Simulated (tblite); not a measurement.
Run report: CH3GeNO, energy and gradient calculation

CH3GeNO, multiplicity 3, computed with GFN1-xTB, R-SCC (tblite 0.8.0).

The geometry is that of the parent species in another charge or spin state. The geometry comes from this level: GFN2-xTB.

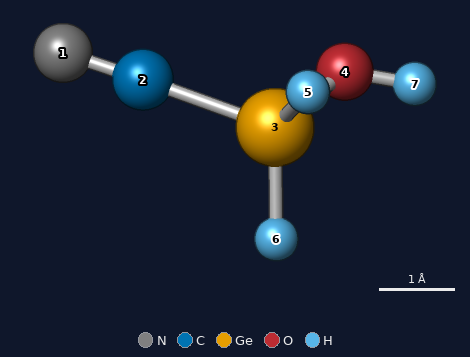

The structure (ball-and-stick view, seen at a tilt; atoms are numbered from 1 in the order of the input). Sticks mark near contacts. Bond lengths as drawn: C–Ge 1.91 Å, C–N 1.14 Å, Ge–H 1.51 Å, Ge–O 1.73 Å and H–O 0.95 Å.

### The input (job.py)
```python
# GFN1-xTB energy and gradient with ASE
import json
import numpy as np
from ase.io import read
from tblite.ase import TBLite
from ase.units import kJ, mol as mol_
from ase.units import Debye

molecule = read("start.xyz")
start = molecule.get_positions()

molecule.calc = TBLite(method="GFN1-xTB", multiplicity=3, accuracy=0.1)
print(f"Potential energy: {molecule.get_potential_energy() / (kJ / mol_):.6f} kJ/mol")
print(f"Dipole: {np.linalg.norm(molecule.get_dipole_moment()) / Debye:.4f} D")
print("Charges:", np.round(molecule.get_charges(), 4))
print("Forces (eV/angstrom):")
for a, F in zip(molecule, molecule.get_forces()):
    print(f"{a.symbol:<2} {F[0]:11.6f} {F[1]:11.6f} {F[2]:11.6f}")
json.dump(dict(energy=molecule.get_potential_energy(), forces=molecule.get_forces().tolist(), dipole=molecule.get_dipole_moment().tolist(), charges=molecule.get_charges().tolist(),
               symbols=molecule.get_chemical_symbols(), start=start.tolist(), final=molecule.positions.tolist()), open("results.json", "w"))
```

### File start.xyz
```
7

N      0.147870    -2.017270     1.871460
C     -0.006360    -1.149200     1.142660
Ge    -0.326720     0.321030    -0.041810
O      1.024980     0.258180    -1.119020
H     -1.615530     0.084660    -0.782740
H     -0.322450     1.601530     0.749630
H      1.098210     0.901060    -1.820180
```

Launched with:
```bash
python job.py
```

### Log
```
------------------------------------------------------------
  cycle        total energy    energy error   density error
------------------------------------------------------------
      1     -12.30158315275  -1.2451762E+01   7.0571245E-01
      2     -10.96075093693   1.3408322E+00   8.9696057E-01
      3     -12.50923771652  -1.5484868E+00   3.9984268E-01
      4     -13.03323752536  -5.2399981E-01   9.8140199E-02
      5     -13.04941684871  -1.6179323E-02   4.8980706E-02
      6     -13.04384820496   5.5686437E-03   5.1010658E-02
      7     -13.05064421991  -6.7960150E-03   2.1436863E-02
      8     -13.05152014585  -8.7592594E-04   8.7591369E-03
      9     -13.05161132776  -9.1181908E-05   4.1833695E-03
     10     -13.05163862920  -2.7301445E-05   1.1053213E-03
     11     -13.05163809611   5.3309508E-07   5.7835104E-04
     12     -13.05163906477  -9.6865610E-07   3.5197813E-04
     13     -13.05163928507  -2.2030772E-07   1.3982861E-04
     14     -13.05163932879  -4.3711701E-08   1.1804458E-05
     15     -13.05163932902  -2.3011637E-10   4.7851564E-06
     16     -13.05163932906  -4.3108628E-11   1.5469341E-06
------------------------------------------------------------

 total:                                   0.011 sec
Potential energy: -34267.074344 kJ/mol
Dipole: 5.4308 D
Charges: [-0.2534  0.1381  0.3901 -0.5702 -0.0286 -0.0284  0.3524]
Forces (eV/angstrom):
N     0.877209   -5.114174    4.321100
C    -0.882909    5.203521   -4.405093
Ge   -0.443469   -0.033436    0.407150
O     0.310849    0.026905   -0.287935
H     0.136076    0.075941    0.111412
H    -0.053105   -0.145822   -0.111657
H     0.055350   -0.012936   -0.034978
```

### Key numbers

```json
{"quantity": "outcome", "value": "converged"}
{"quantity": "total energy", "value": "−13.051639 hartree"}
{"quantity": "largest force", "value": "6.875 eV/Å"}
{"quantity": "dipole moment", "value": "5.43 D"}
{"quantity": "hardware", "value": "1 thread of Intel Xeon @ 2.50GHz (Skylake/Cascade Lake), 189 GiB of memory available, shared host"}
{"quantity": "wall time", "value": "1.5 s"}
{"quantity": "peak memory", "value": "0.091 GiB"}
```

The record of the run, not the program, notes: no spin polarisation.
